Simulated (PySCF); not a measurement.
# Spin–spin coupling calculation of C6H15N

- system: C6H15N, SMILES CCN(CC)CC
- method: B3LYP/pcSseg-1 H:pcJ-1 indirect spin-spin coupling, non-relativistic, gas phase (PySCF 2.14.0)

The geometry comes from this level: PBE0-D3(BJ)/def2-SVP.

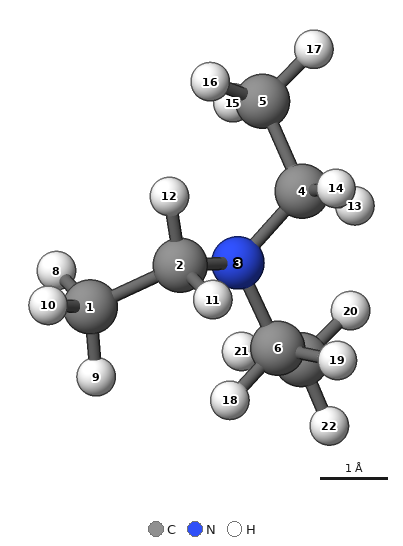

Fig. 1: The structure as given in the input (ball-and-stick view, seen at a tilt; atoms are numbered from 1 in the order of the input). Bond lengths as drawn: C–C 1.52 Å, C–H 1.10 to 1.11 Å and C–N 1.45 Å.

Input:
```
{"job": {"xc": "B3LYP", "basis": {"default": "pcSseg-1", "H": "pcJ-1"}, "nuclei": ["H", "F", "P", "Si", "B"], "kind": "j"}, "charge": 0, "multiplicity": 1}
C      2.130124    -0.566141    -1.118411
C      1.220629    -0.815822     0.071897
N      0.020152    -0.002290     0.056608
C     -1.088358    -0.616029     0.761932
C     -1.763761    -1.722134    -0.029229
C      0.260596     1.369127     0.462146
C     -0.734970     2.352161    -0.128431
H      1.587379    -0.754232    -2.056780
H      2.498676     0.471094    -1.148702
H      3.010756    -1.225562    -1.081839
H      1.787694    -0.682115     1.022176
H      0.915448    -1.873340     0.057343
H     -1.834819     0.165536     0.969790
H     -0.771110    -0.997792     1.759615
H     -2.132910    -1.331244    -0.988716
H     -1.075749    -2.552715    -0.250266
H     -2.613364    -2.140803     0.531513
H      1.268980     1.652492     0.123242
H      0.281395     1.465104     1.572792
H     -1.766535     2.142868     0.194852
H     -0.713095     2.299750    -1.227050
H     -0.497572     3.381472     0.180251
```

The first line tells a small driver script what to run in PySCF; the rest is the geometry in Å.

Hardware: 1 CPU thread, shared host.

Launched with:
```bash
OMP_NUM_THREADS=1 python <driver script> task.json out
```

What the program printed:
```
coarse grid: 16880 points
cycle   1  E = -292.2778014845  dE =  3.727e-01  |g| = 5.169e-01  |ddm| = 3.368e+00
cycle   2  E = -292.2382479571  dE =  3.955e-02  |g| = 6.517e-01  |ddm| = 1.211e+00
cycle   3  E = -292.3498526424  dE = -1.116e-01  |g| = 7.300e-02  |ddm| = 7.714e-01
cycle   4  E = -292.3506279410  dE = -7.753e-04  |g| = 4.090e-02  |ddm| = 1.042e-01
cycle   5  E = -292.3509734317  dE = -3.455e-04  |g| = 4.337e-03  |ddm| = 3.999e-02
cycle   6  E = -292.3509770574  dE = -3.626e-06  |g| = 9.035e-04  |ddm| = 3.980e-03
final grid: 158824 points
cycle   7  E = -292.4077937610  dE = -6.267e-05  |g| = 7.083e-03  |ddm| = 3.216e-02
cycle   8  E = -292.4077869762  dE =  6.785e-06  |g| = 8.656e-03  |ddm| = 1.369e-02
cycle   9  E = -292.4078067051  dE = -1.973e-05  |g| = 4.918e-04  |ddm| = 8.189e-03
cycle  10  E = -292.4078067318  dE = -2.665e-08  |g| = 3.701e-04  |ddm| = 9.123e-04
cycle  11  E = -292.4078067594  dE = -2.768e-08  |g| = 3.623e-05  |ddm| = 3.568e-04
cycle  12  E = -292.4078067597  dE = -2.688e-10  |g| = 6.112e-06  |ddm| = 4.034e-05
```

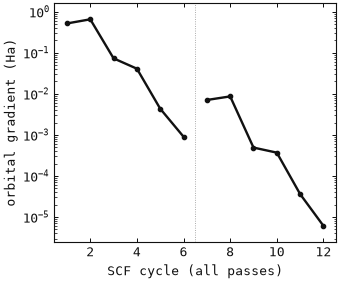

Fig. 2: Convergence of the self-consistent field: orbital gradient against the SCF cycle. The dotted line marks the change from a coarse to the final integration grid. The first 6 cycles use a coarse grid, the final grid takes over at cycle 7, and the field converges after 12 cycles in all.

```
converged SCF energy = -292.4078067597

Indirect spin-spin couplings (Hz)
  i      j    bonds     total        FC       PSO       DSO        SD
  7 H    8 H    2    -13.620   -13.524     2.192    -2.288         -
  7 H    9 H    2    -13.631   -13.476     2.401    -2.557         -
  7 H   10 H    3     14.921    15.321     2.274    -2.674         -
  7 H   11 H    3      4.984     5.059     0.151    -0.225         -
  7 H   12 H    5     -0.163    -0.004     0.835    -0.994         -
  7 H   13 H    5     -0.172     0.003     0.937    -1.111         -
  8 H    9 H    2    -14.731   -14.631     2.296    -2.395         -
  8 H   10 H    3      4.750     4.865     0.316    -0.431         -
  8 H   11 H    3     16.572    16.979     2.241    -2.648         -
  8 H   12 H    5     -0.218    -0.048     0.938    -1.108         -
  8 H   17 H    5     -0.207    -0.752    -2.810     3.355         -
  9 H   10 H    3      2.087     2.161     0.203    -0.277         -
  9 H   11 H    3      3.684     3.763     0.149    -0.228         -
  9 H   12 H    5      0.199     0.394     1.172    -1.367         -
  9 H   13 H    5     -0.175    -0.046     0.729    -0.858         -
  9 H   17 H    5     -0.279    -0.188     0.474    -0.565         -
  9 H   18 H    5     -0.316    -0.147     0.911    -1.080         -
 10 H   11 H    2    -14.462   -14.468     1.447    -1.442         -
 10 H   12 H    4     -0.632    -0.407     1.133    -1.358         -
 10 H   13 H    4      0.517     0.374    -0.943     1.085         -
 10 H   16 H    5     -0.314    -0.146     0.911    -1.080         -
 10 H   17 H    4      0.293     0.177    -0.898     1.014         -
 10 H   18 H    4      0.520     0.377    -0.947     1.091         -
 10 H   20 H    5     -0.171     0.004     0.938    -1.113         -
 10 H   21 H    5     -0.175    -0.046     0.730    -0.859         -
 11 H   13 H    4      0.293     0.175    -0.908     1.026         -
 11 H   15 H    5     -0.208    -0.754    -2.814     3.360         -
 11 H   16 H    5     -0.276    -0.186     0.468    -0.558         -
 11 H   18 H    4     -0.633    -0.408     1.133    -1.358         -
 11 H   19 H    5     -0.218    -0.048     0.937    -1.107         -
 11 H   20 H    5     -0.165    -0.006     0.834    -0.993         -
 11 H   21 H    5      0.198     0.393     1.172    -1.367         -
 12 H   13 H    2    -14.480   -14.486     1.448    -1.442         -
 12 H   14 H    3      5.046     5.119     0.147    -0.220         -
 12 H   15 H    3     16.566    16.974     2.242    -2.650         -
 12 H   16 H    3      3.626     3.706     0.156    -0.237         -
 12 H   18 H    4      0.290     0.174    -0.898     1.015         -
 12 H   19 H    5     -0.211    -0.757    -2.817     3.363         -
 12 H   21 H    5     -0.279    -0.189     0.473    -0.564         -
 13 H   14 H    3     14.919    15.320     2.275    -2.676         -
 13 H   15 H    3      4.709     4.825     0.320    -0.436         -
 13 H   16 H    3      2.126     2.199     0.198    -0.270         -
 13 H   17 H    4     -0.633    -0.407     1.137    -1.363         -
 13 H   18 H    4      0.521     0.379    -0.938     1.079         -
 13 H   21 H    5     -0.317    -0.148     0.914    -1.083         -
 14 H   15 H    2    -13.626   -13.531     2.194    -2.289         -
 14 H   16 H    2    -13.623   -13.468     2.403    -2.558         -
 14 H   17 H    5     -0.164    -0.006     0.833    -0.992         -
 14 H   18 H    5     -0.170     0.004     0.937    -1.112         -
 15 H   16 H    2    -14.724   -14.625     2.297    -2.396         -
 15 H   17 H    5     -0.217    -0.048     0.936    -1.106         -
 16 H   17 H    5      0.198     0.393     1.172    -1.367         -
 16 H   18 H    5     -0.173    -0.044     0.731    -0.860         -
 17 H   18 H    2    -14.452   -14.457     1.446    -1.440         -
 17 H   19 H    3     16.572    16.980     2.241    -2.648         -
 17 H   20 H    3      4.998     5.072     0.149    -0.223         -
 17 H   21 H    3      3.668     3.748     0.152    -0.232         -
 18 H   19 H    3      4.734     4.850     0.317    -0.433         -
 18 H   20 H    3     14.919    15.319     2.273    -2.674         -
 18 H   21 H    3      2.094     2.168     0.203    -0.276         -
 19 H   20 H    2    -13.618   -13.522     2.192    -2.288         -
 19 H   21 H    2    -14.730   -14.630     2.297    -2.396         -
 20 H   21 H    2    -13.644   -13.489     2.402    -2.557         -
```

Results in brief:

- outcome: converged
- total energy: −292.407807 hartree
- HOMO: −5.78 eV
- LUMO: 1.27 eV
- dipole moment: 0.49 D
- wall time: 53 s
- peak memory: 1.2 GiB

Hardware used: one thread of Arm Neoverse V2. The machine was shared with other jobs.
